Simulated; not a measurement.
# Simulated STM of Ag(100)-p(2x2)-Sn, hollow site, part 3 of 3

Aim: Tersoff-Hamann images and vacuum spectra of Ag(100)-p(2x2)-Sn, hollow site.

Plane-wave DFT, PBE, built-in PAW (the session's first sound run).

So far, work function, upper face (eV): step 2 (relaxation, PBE) 4.29; step 3 (images and spectra, PBE) 4.26; step 4 (another functional: hamiltonian.xc = "r2scan") 4.43.

### 5. Another functional: hamiltonian.xc = "lda"

This step: plane-wave DFT, LDA, built-in PAW; Tersoff-Hamann images, but for the change named below.

The geometry is kept and the functional is LDA; other changes against the main runs: but for the change named below files.

input.yaml reads:

```yaml
crystal:
  lattice:
    - [5.7841334701, 0.0, 0.0]
    - [0.0, 5.7841334701, 0.0]
    - [0.0, 0.0, 25.1859019967]
  atoms:
    - { symbol: Ag, position: [0.25, 0.25, 0.3374903945] }
    - { symbol: Ag, position: [0.25, 0.75, 0.3374903945] }
    - { symbol: Ag, position: [0.75, 0.25, 0.3374903945] }
    - { symbol: Ag, position: [0.75, 0.75, 0.3374903945] }
    - { symbol: Ag, position: [0.0, 0.0, 0.4186866129] }
    - { symbol: Ag, position: [0.0, 0.5, 0.4186866129] }
    - { symbol: Ag, position: [0.5, 0.0, 0.4186866129] }
    - { symbol: Ag, position: [0.5, 0.5, 0.4186866129] }
    - { symbol: Ag, position: [0.25, 0.25, 0.5027080136] }
    - { symbol: Ag, position: [0.25, 0.75, 0.5024215578] }
    - { symbol: Ag, position: [0.75, 0.25, 0.5024215578] }
    - { symbol: Ag, position: [0.75, 0.75, 0.5023815771] }
    - { symbol: Ag, position: [-0.0056903286, -0.0056903286, 0.5862682263] }
    - { symbol: Ag, position: [-0.0056903286, 0.5056903286, 0.5862682263] }
    - { symbol: Ag, position: [0.5056903286, -0.0056903286, 0.5862682263] }
    - { symbol: Ag, position: [0.5056903286, 0.5056903286, 0.5862682263] }
    - { symbol: Sn, position: [0.25, 0.25, 0.6598126823] }
kpoints:
  mp_grid: { grid: [10, 10, 1] }
hamiltonian:
  xc: lda
scf:
  occupations: { method: fermi_dirac, width: 0.05 }
  convergence: { dr2_threshold: 1.0e-09 }
  n_extra_bands: 33
efield:
  axis: 3
  dipole_correction: true
  ramp_position: 0.97
  ramp_width: 0.06
output:
  band_densities: [{ e_range: [-1.0, 0] }, { e_range: [0, 1.0] }]
  write_potential: true
  write_density: true
  volumetric_format: npy
```

Started as:

```console
$ dft run input.yaml --threads 4 --pin off --max-ram 12288MiB --backend cpu --events-out ev --progress --plain --runs-dir out
```

Numbers of over 12 decimals in the logs are rounded to 6 here.

What it wrote:

```text
[...]
Crystal: 17 atoms, lattice volume = 842.625 Å³
Basis set: ecut = 420 eV, 16529 PW (Γ)
Bands: 192, of which v1, the nominal top of the filled ones, is band 159 counted from 1 (158 counted from 0)
Symmetry: 8 space group operations
[...]
k-points: 21 of 100
[...]
SCF iter   1: F=—  HF=-125204.156988 eV  |F-HF|=—  |Δ(HF+E_count)|=         —  Δρ=8.07e-3  dr2=6.07e-1  ethr=1.77e-3  p=0.002 e·Å  D=4.17e-4 V/Å  ΔV_dip=-0.01 eV  dr2_dipole=2.63e-2  V_vac-E_F(+/−)=4.47/4.48 eV  ⟨swp⟩=6.9  Hψ=16278  notcnv=0  defer=279
[...]
SCF iter  12: F=-125204.023181 eV  HF=-125204.023181 eV  |F-HF|=2.62e-10  |Δ(HF+E_count)|=   3.29e-9  Δρ=1.91e-7  dr2=4.32e-10  ethr=1.00e-12  p=0.016 e·Å  D=3.36e-3 V/Å  ΔV_dip=-0.08 eV  dr2_dipole=8.01e-11  V_vac-E_F(+/−)=4.52/4.61 eV  ⟨swp⟩=17.3  Hψ=16938  notcnv=0
SCF 1 converged in 12 iterations: F = -125204.023181 eV  dr2 = 4.32e-10
[...]
SCF converged after 12 iterations
Free energy (F): -125204.023181 eV
[...]
Internal energy: -125203.964697 eV  (E = F + TS)
E sigma→0 (E₀):  -125203.993939 eV
Entropy (-TS):   -0.058484 eV (-3.440 meV/atom)
Fermi energy:    2.887919 eV
Dipole field:    D = 0.003352 V/Å  (p = 0.015610 e·Å, saw-weighted, corrected)
Work function:   Φ+ = 4.5217 eV   Φ− = 4.6062 eV
[...]
--- Band table (eV; the first three rows and the last of 21) ---
  k-point 0: bands = [... 155 lower, 2.4176, 2.4635, 2.4693, 2.8462, 2.9171, 2.9532, 2.9532, 3.0610, ... 29 higher]
  k-point 1: bands = [... 155 lower, 2.4782, 2.5046, 2.5924, 2.7658, 2.9891, 2.9906, 3.1500, 3.5305, ... 29 higher]
  k-point 2: bands = [... 155 lower, 2.3784, 2.6238, 2.6340, 2.8218, 3.0827, 3.1491, 3.4249, 3.8616, ... 29 higher]
  k-point 20: bands = [... 155 lower, 0.8475, 1.0733, 1.3010, 2.3942, 2.3942, 2.8787, 2.9015, 4.2516, ... 29 higher]
--- Band densities, each state counted as filled ---
  window                                       electrons  max residual (eV)  cut levels
  e_range: [-1, 0]                              4.860000             2.6e-6           0
  e_range: [0, 1]                               6.360000             1.8e-4           0
```

Elapsed: 98 s, on 4 threads of Intel Xeon Platinum 8488C (Sapphire Rapids), shared host; peak memory 5.2 GiB.

This step gave:

```
energy at zero smearing        : -125203.9939 eV
work function, upper face      : 4.522 eV
work function, lower face      : 4.606 eV
dipole along the normal        : 0.01561 e·Å
decay constant at -1 V         : 1.209 Å⁻¹
decay constant at +1 V         : 1.123 Å⁻¹
step between the vacuum levels : -0.08443 eV
```

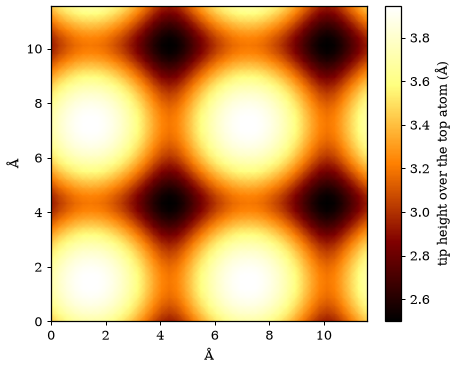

Tip height over the top atom over a1 and a2. Constant current at the density 3.773e-05 e/Å^3, sample bias -1 V. The cell is repeated, with its origin at the lower left corner.

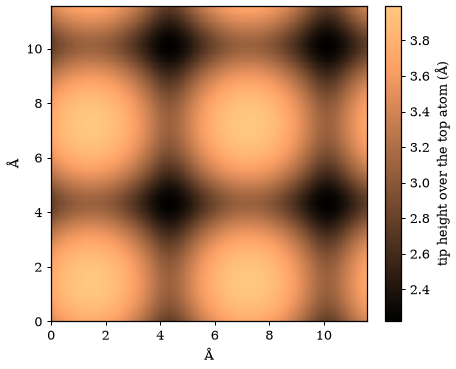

Tip height over the top atom over a1 and a2. Constant current at the density 7.797e-05 e/Å^3, sample bias +1 V. The cell is repeated, with its origin at the lower left corner.

The work function comes to 4.52 eV, +0.26 eV from the first level.

### 6. The same run with other settings

This step: plane-wave DFT, PBE, built-in PAW; Tersoff-Hamann images.

A run with a changed input: it repeats the earlier run that gave the images with kpoints.mp_grid.grid from [10, 10, 1] to [3, 3, 1]; its output block differs too.

Changes to input.yaml since step 5:

```diff
@@ -24,5 +24,5 @@
 kpoints:
-  mp_grid: { grid: [10, 10, 1] }
+  mp_grid: { grid: [3, 3, 1] }
 hamiltonian:
-  xc: lda
+  xc: pbe
 scf:
```

What it wrote:

```text
[...]
Crystal: 17 atoms, lattice volume = 842.625 Å³
Basis set: ecut = 420 eV, 16529 PW (Γ)
Bands: 192, of which v1, the nominal top of the filled ones, is band 159 counted from 1 (158 counted from 0)
Symmetry: 8 space group operations
[...]
k-points: 3 of 9
[...]
SCF iter   1: F=—  HF=-127469.032683 eV  |F-HF|=—  |Δ(HF+E_count)|=         —  Δρ=1.90e-3  dr2=3.49e-1  ethr=1.77e-3  p=0.002 e·Å  D=4.17e-4 V/Å  ΔV_dip=-0.01 eV  dr2_dipole=6.42e-2  V_vac-E_F(+/−)=4.08/4.09 eV  ⟨swp⟩=6.7  Hψ=2339  notcnv=0  defer=49
[...]
SCF iter  13: F=-127469.026953 eV  HF=-127469.026953 eV  |F-HF|=1.14e-9  |Δ(HF+E_count)|=   1.86e-9  Δρ=1.78e-7  dr2=5.10e-10  ethr=1.00e-12  p=-0.018 e·Å  D=-3.86e-3 V/Å  ΔV_dip=0.10 eV  dr2_dipole=2.94e-11  V_vac-E_F(+/−)=4.32/4.22 eV  ⟨swp⟩=16.3  Hψ=2418  notcnv=0
SCF 1 converged in 13 iterations: F = -127469.026953 eV  dr2 = 5.10e-10
[...]
SCF converged after 13 iterations
Free energy (F): -127469.026953 eV
[...]
Internal energy: -127468.924896 eV  (E = F + TS)
E sigma→0 (E₀):  -127468.975924 eV
Entropy (-TS):   -0.102057 eV (-6.003 meV/atom)
Fermi energy:    3.250388 eV
Dipole field:    D = -0.003867 V/Å  (p = -0.018007 e·Å, saw-weighted, corrected)
Work function:   Φ+ = 4.3211 eV   Φ− = 4.2237 eV
[...]
--- Band table (eV) ---
  k-point 0: bands = [... 155 lower, 2.7631, 2.7631, 2.7795, 3.1988, 3.2709, 3.2811, 3.2811, 3.4021, ... 29 higher]
  k-point 1: bands = [... 155 lower, 2.2938, 3.1739, 3.1915, 3.4398, 3.6352, 3.9599, 4.1433, 4.3024, ... 29 higher]
  k-point 2: bands = [... 155 lower, 1.5003, 1.6262, 1.9963, 2.8178, 2.8487, 3.3338, 3.8302, 4.6315, ... 29 higher]
--- Band densities, each state counted as filled ---
  window                                       electrons  max residual (eV)  cut levels
  e_range: [-1, 0]                              5.777778             2.7e-6           0
  e_range: [0, 1]                               6.444444             5.7e-5           0
```

Wall time 14 s (4 threads); peak memory 2.3 GiB; 54 s of CPU time.

| quantity | this run | earlier run | difference |
| --- | --- | --- | --- |
| work function, upper face (eV) | 4.321 | 4.263 | 0.059 |
| work function, lower face (eV) | 4.224 | 4.181 | 0.043 |
| dipole along the normal (e·Å) | -0.01801 | -0.01505 | -0.0030 |
| decay constant at -1 V (Å⁻¹) | 1.152 | 1.167 | -0.015 |
| corrugation at -1 V, setpoint from 3.5 Å (Å) | 1.768 | 1.506 | 0.26 |
| decay constant at +1 V (Å⁻¹) | 1.055 | 1.077 | -0.022 |
| corrugation at +1 V, setpoint from 3.5 Å (Å) | 1.456 | 1.849 | -0.39 |

What moves beyond 0.01 in its unit (for the dipole 0.5 % and 5e-5 e·Å, for corrugations under 0.1 Å a tenth of their size): corrugation at +1 V, setpoint from 3.5 Å (-0.393 Å), dipole along the normal (-0.00295 e·Å), corrugation at -1 V, setpoint from 3.5 Å (+0.262 Å), work function, upper face (+0.0585 eV) and work function, lower face (+0.0426 eV), among others.

The change shows in the results, which are not taken further.

### 7. A changed input

An input spoilt on purpose, to show how the run answers: it repeats the earlier run that gave the images with scf.convergence.dr2_threshold from 1e-09 to 0.0, and scf.max_iter set to 100; its output block differs too.

Changes to input.yaml since step 6:

```diff
@@ -24,3 +24,3 @@
 kpoints:
-  mp_grid: { grid: [3, 3, 1] }
+  mp_grid: { grid: [10, 10, 1] }
 hamiltonian:
@@ -29,4 +29,5 @@
   occupations: { method: fermi_dirac, width: 0.05 }
-  convergence: { dr2_threshold: 1.0e-09 }
+  convergence: { dr2_threshold: 0.0 }
   n_extra_bands: 33
+  max_iter: 100
 efield:
```

What it wrote:

```text
Error: invalid value for `scf.convergence.dr2_threshold`: must be finite and > 0; got 0 eV
```

Run time: 0.03 s. Hardware: 4 threads; peak memory 0.042 GiB.

The input was rejected at the start.

The program's message: “Error: invalid value for `scf.convergence.dr2_threshold`: must be finite and > 0; got 0 eV”

The fault put into the input: a threshold that can't be met.

### 8. Outcome

```
work function                                                         : 4.26 eV
filled states, sample bias -0.3 V, setpoint the mean density at 3.5 Å : corrugation 1.8 Å, highest over Sn
filled states, sample bias -1 V, setpoint the mean density at 3.5 Å   : corrugation 1.5 Å, highest over Sn
filled states, sample bias -2 V, setpoint the mean density at 3.5 Å   : corrugation 1.5 Å, highest over Sn
empty states, sample bias +0.3 V, setpoint the mean density at 3.5 Å  : corrugation 2.0 Å, highest over Sn
empty states, sample bias +1 V, setpoint the mean density at 3.5 Å    : corrugation 1.8 Å, highest over Sn
empty states, sample bias +2 V, setpoint the mean density at 3.5 Å    : corrugation 1.8 Å, highest over Sn
```

**Reading.** The bright spots lie over Sn in the filled states and over Sn in the empty states, with corrugations from 1.5 to 2.0 Å. Between 3 and 5 Å the density falls as exp(−2κz) with κ from 0.98 to 1.20 Å⁻¹, so the current drops by a factor of 7.1 to 11 per ångström. The Tersoff-Hamann model takes an s-wave tip and leaves out forces between tip and sample. The in-plane cell was held at the value typed in, not relaxed. Spin-orbit coupling is left out, which matters for the bands of elements this heavy.

[Logs are printed without paths, hosts, clocks, repeated set-up lines and the standing remarks that a program may print on its own settings, such as how far it seeks lower states.]

[Hosts, paths, dates, database ids (printed as entryN), source tags and the programs' standing remarks are cut or masked in the printed files.]
